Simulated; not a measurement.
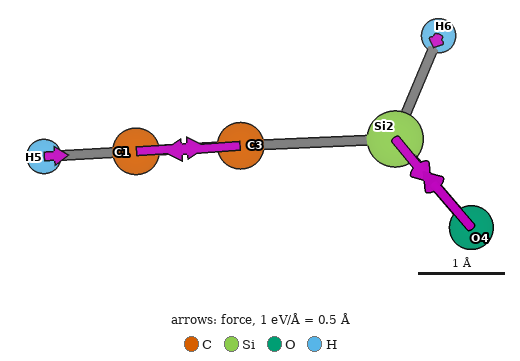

Starting geometry of C$_{2}$H$_{2}$OSi with the computed forces as purple arrows. A ball-and-stick model, seen at a tilt.



The calculation used RKS PBE0-D4/def2-TZVP. Settings: force threshold 0.005 eV/Å; at most 200 steps.

### What follows when this structure is relaxed?

It isn't relaxed: the largest force vector, on O4, is 1.99 eV/Å. The final displacements follow the starting forces only in part (cosine between the two patterns 0.50). The atom that moves furthest after the best rigid fit is H5 (0.048 Å). Largest moves by element: H 0.048 Å, O 0.038 Å, C 0.026 Å, Si 0.017 Å. Near-neighbour distances that change, for instance: Si2–O4 1.552 → 1.514 Å, C1–C3 1.231 → 1.207 Å, Si2–H6 1.498 → 1.478 Å, C1–H5 1.084 → 1.067 Å. The energy falls by 0.079 eV in 6 geometry steps. Largest force component: 1.9 eV/Å at the start, 0.0015 eV/Å at the end. The run took 17 s on 2 threads of Arm Neoverse V1 (shared host).
